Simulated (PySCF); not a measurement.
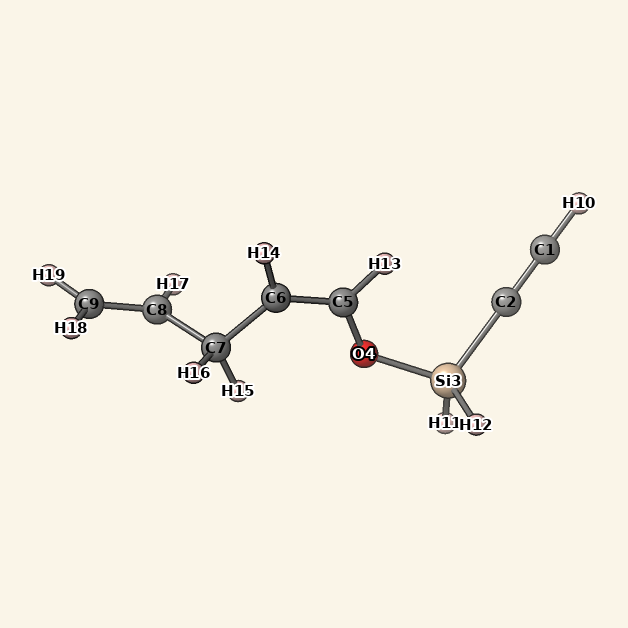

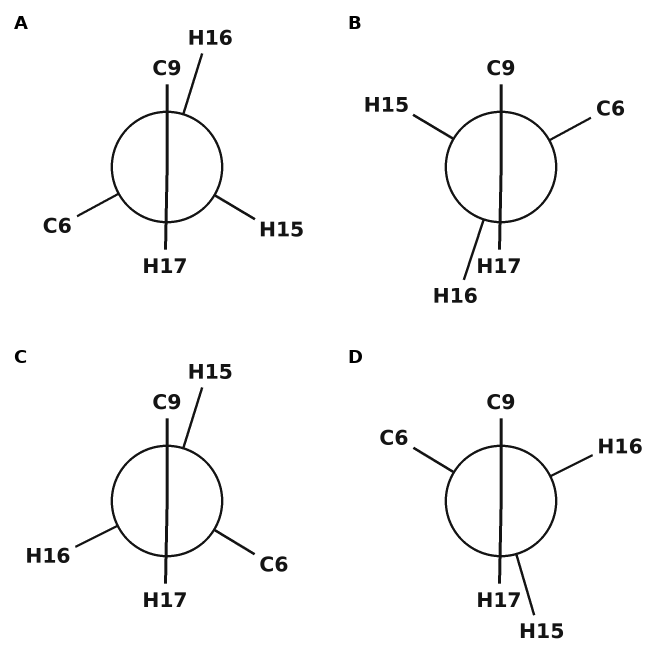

Atoms fade into the background with distance from the viewer. Bonds that would overlap in a projection are set slightly apart. Computed geometry: PBE0-D3(BJ)/def2-SVP optimisation. No frequency run is at hand to confirm it as a minimum.

Q: Which Newman projection shows the view along C8–C7, with C8 in front?

A: A. The torsion angle C9–C8–C7–C6 is −119°, anticlinal.

The PBE0-D3(BJ)/def2-SVP geometry optimisation behind this (19 atoms in its input) took 8 min on one thread of Arm Neoverse N1, with a peak memory of 0.76 GiB. The host was shared, so the time is rough.
